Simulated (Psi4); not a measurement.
# Energy and gradient calculation of CH4AlClO

CH4AlClO, multiplicity 3, SMILES C[O][AlH][Cl], computed with BLYP/6-31G*, UKS (Psi4 1.11).

The run did not end well. The geometry is that of the parent species in another charge or spin state. The geometry comes from this level: PBE0-D4/def2-TZVP.

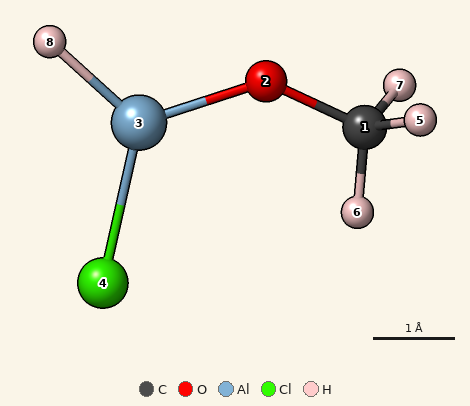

The structure (ball-and-stick view, seen at a tilt; atoms are numbered from 1 in the order of the input). Sticks mark near contacts. Bond lengths as drawn: Al–Cl 2.10 Å, Al–H 1.56 Å, Al–O 1.67 Å, C–H 1.09 to 1.10 Å and C–O 1.40 Å.

### Input file (calc.dat)
```
memory 2.2 GB

molecule system {
  0 3
  C      0.132200     1.250600     0.263000
  O      0.645300     0.052000    -0.246000
  Al     0.103400    -1.519700    -0.426600
  Cl    -1.829000    -2.007800     0.224400
  H      0.118400     2.012400    -0.522500
  H     -0.886500     1.136200     0.650000
  H      0.770200     1.612600     1.075000
  H      1.038000    -2.593300    -1.072900
  symmetry c1
}

set globals {
  basis 6-31G*
  reference uks
  puream true
  e_convergence 1e-09
  d_convergence 1e-06
  scf_type pk
  dft_radial_points 99
  dft_spherical_points 590
  maxiter 150
  level_shift 0.3
  level_shift_cutoff 1e-09
}

e, wfn = gradient("blyp", return_wfn=True)
oeprop(wfn, "MAYER_INDICES", "DIPOLE", "QUADRUPOLE")
```

Run on 1 thread of AMD EPYC (Zen 3), 128 GiB of memory available, shared host.

Command:
```bash
psi4 -n 1 calc.dat calc.out
```

### The program's output
```
Psi4 1.11 release

gradient() will perform analytic gradient computation.

   => Loading Basis Set <=

    Name: 6-31G*
    Role: ORBITAL
    Keyword: BASIS

         ---------------------------------------------------------
                                   SCF
                              UKS Reference
                        1 Threads,   2098 MiB Core
         ---------------------------------------------------------

  ==> Geometry <==

    Molecular point group: c1
    Full point group: C1

    Geometry (in Angstrom), charge = 0, multiplicity = 3:

       Center              X                  Y                   Z               Mass
    ------------   -----------------  -----------------  -----------------  -----------------
         C            0.645221115826     2.242235164081     0.308877892942    12.000000000000
         O            1.158321115826     1.043635164081    -0.200122107058    15.994914619570
         AL           0.616421115826    -0.528064835919    -0.380722107058    26.981538530000
         CL          -1.315978884174    -1.016164835919     0.270277892942    34.968852682000
         H            0.631421115826     3.004035164081    -0.476622107058     1.007825032230
         H           -0.373478884174     2.127835164081     0.695877892942     1.007825032230
         H            1.283221115826     2.604235164081     1.120877892942     1.007825032230
         H            1.551021115826    -1.601664835919    -1.027022107058     1.007825032230

  Running in c1 symmetry.

  Rotational constants: A =      0.30895  B =      0.08236  C =      0.06583 [cm^-1]
  Rotational constants: A =   9262.11632  B =   2469.22418  C =   1973.56601 [MHz]
  Nuclear repulsion =  196.040773346777712

  Charge       = 0
  Multiplicity = 3
  Electrons    = 48
  Nalpha       = 25
  Nbeta        = 23

  ==> Algorithm <==

  SCF Algorithm Type is PK.
  DIIS enabled.
  MOM disabled.
  Fractional occupation disabled.
  Guess Type is SAD.
  Energy threshold   = 1.00e-09
  Density threshold  = 1.00e-06
  Integral threshold = 1.00e-12

  ==> Primary Basis <==

  Basis Set: 6-31G*
    Blend: 6-31G*
    Number of shells: 36
    Number of basis functions: 72
    Number of Cartesian functions: 76
    Spherical Harmonics?: true
    Max angular momentum: 2

  ==> DFT Potential <==

   => LibXC <=

    Version 7.1.2

   => Composite Functional: BLYP <=

    BLYP GGA Exchange-Correlation Functional

    Deriv               =              1
    GGA                 =           TRUE
    Meta                =          FALSE

    Exchange Hybrid     =          FALSE
    MP2 Hybrid          =          FALSE

   => Exchange Functionals <=

    1.0000     XC_GGA_X_B88

   => Correlation Functionals <=

    1.0000     XC_GGA_C_LYP

   => LibXC Density Thresholds  <==

    XC_GGA_C_LYP:  1.00E-14
    XC_GGA_X_B88:  1.00E-15

   => Molecular Quadrature <=

    Radial Scheme          =       TREUTLER
    Pruning Scheme         =           NONE
    Nuclear Scheme         =       TREUTLER

    Blocking Scheme        =         OCTREE
    BS radius alpha        =              1
    Pruning alpha          =              1
    Radial Points          =             99
    Spherical Points       =            590
    Total Points           =         443943
    Total Blocks           =           3199
    Max Points             =            256
    Max Functions          =             71
    Weights Tolerance      =       1.00E-15

  ==> Integral Setup <==

  Using in-core PK algorithm.
   Calculation information:
      Number of atoms:                   8
      Number of AO shells:              36
      Number of primitives:            100
      Number of atomic orbitals:        76
      Number of basis functions:        72

      Integral cutoff                 1.00e-12
      Number of threads:                 1

  Performing in-core PK
  Using 6909012 doubles for integral storage.
  We computed 193302 shell quartets total.
  Whereas there are 222111 unique shell quartets.

  ==> DiskJK: Disk-Based J/K Matrices <==

    J tasked:                  Yes
    K tasked:                   No
    wK tasked:                  No
    Memory [MiB]:              852
    Schwarz Cutoff:          1E-12

  Cached 100.0% of DFT collocation blocks in 0.704 [GiB].

  Minimum eigenvalue in the overlap matrix is 1.3657905634E-02.
  Reciprocal condition number of the overlap matrix is 2.9104642180E-03.
    Using symmetric orthogonalization.

  ==> Pre-Iterations <==

  SCF Guess: Superposition of Atomic Densities via on-the-fly atomic UHF (no occupation information).

   -------------------------
    Irrep   Nso     Nmo
   -------------------------
     A         72      72
   -------------------------
    Total      72      72
   -------------------------

  ==> Iterations <==

                        Total Energy        Delta E     RMS |[F,P]|

   @UKS iter SAD:  -817.85550303783521   -8.17856e+02   0.00000e+00
   @UKS iter   1:  -817.65173896254737    2.03764e-01   1.29348e-02 ADIIS/DIIS/SHIFT
   @UKS iter   2:  -816.89884936308965    7.52890e-01   2.22512e-02 ADIIS/DIIS/SHIFT
   @UKS iter   3:  -817.82680228502284   -9.27953e-01   9.96666e-03 ADIIS/DIIS/SHIFT
   @UKS iter   4:  -818.05967868234268   -2.32876e-01   4.78986e-03 ADIIS/DIIS/SHIFT
   @UKS iter   5:  -818.12159232792976   -6.19136e-02   1.75626e-03 ADIIS/DIIS/SHIFT
   @UKS iter   6:  -818.13581221970821   -1.42199e-02   6.27954e-04 ADIIS/DIIS/SHIFT
   @UKS iter   7:  -818.14127039425557   -5.45817e-03   3.65719e-04 ADIIS/DIIS/SHIFT
   @UKS iter   8:  -818.14447341583377   -3.20302e-03   3.53301e-04 ADIIS/DIIS/SHIFT
   @UKS iter   9:  -818.14637797271484   -1.90456e-03   2.58586e-04 ADIIS/DIIS/SHIFT
[... 131 lines of further cycles ...]
   @UKS iter 141:  -818.15311821764055   -1.80293e-05   9.60965e-05 DIIS/SHIFT
   @UKS iter 142:  -818.15314940495875   -3.11873e-05   7.98827e-05 DIIS/SHIFT
   @UKS iter 143:  -818.15317841078991   -2.90058e-05   6.64675e-05 DIIS/SHIFT
   @UKS iter 144:  -818.15318401837055   -5.60758e-06   9.30654e-05 DIIS/SHIFT
   @UKS iter 145:  -818.15318429318449   -2.74814e-07   1.16570e-04 ADIIS/DIIS/SHIFT
   @UKS iter 146:  -818.15318417818548    1.14999e-07   1.33310e-04 ADIIS/DIIS/SHIFT
   @UKS iter 147:  -818.15316272115660    2.14570e-05   1.67617e-04 ADIIS/DIIS/SHIFT
   @UKS iter 148:  -818.15319628728844   -3.35661e-05   1.46034e-04 ADIIS/DIIS/SHIFT
   @UKS iter 149:  -818.15323132180185   -3.50345e-05   1.23509e-04 ADIIS/DIIS/SHIFT
   @UKS iter 150:  -818.15323857924193   -7.25744e-06   1.32590e-04 ADIIS/DIIS/SHIFT

PsiException: Could not converge SCF iterations in 150 iterations.

  Failed to converge.

psi4.driver.p4util.exceptions.SCFConvergenceError: Could not converge SCF iterations in 150 iterations.

Printing out the relevant lines from the Psithon --> Python processed input file:
    core.set_global_option("DFT_RADIAL_POINTS", 99)
    core.set_global_option("DFT_SPHERICAL_POINTS", 590)
    core.set_global_option("MAXITER", 150)
    core.set_global_option("LEVEL_SHIFT", 0.3)
    core.set_global_option("LEVEL_SHIFT_CUTOFF", 1e-09)
--> e, wfn = gradient("blyp", return_wfn=True)
    oeprop(wfn, "MAYER_INDICES", "DIPOLE", "QUADRUPOLE")

!-------------------------------------------------------!
!                                                       !
!  Could not converge SCF iterations in 150 iterations. !
!                                                       !
!-------------------------------------------------------!

    Psi4 run time: 0:03:10.78
```

### What the run reported

```csv
quantity,value
outcome,not converged
wall time,3.2 min
peak memory,1 GiB
```

### What went wrong

The run did not converge: “Could not converge SCF iterations in 150 iterations.” Its last values are not results. Further notes kept with the run: occupations held by overlap or a lasting level shift; may not be the lowest state.
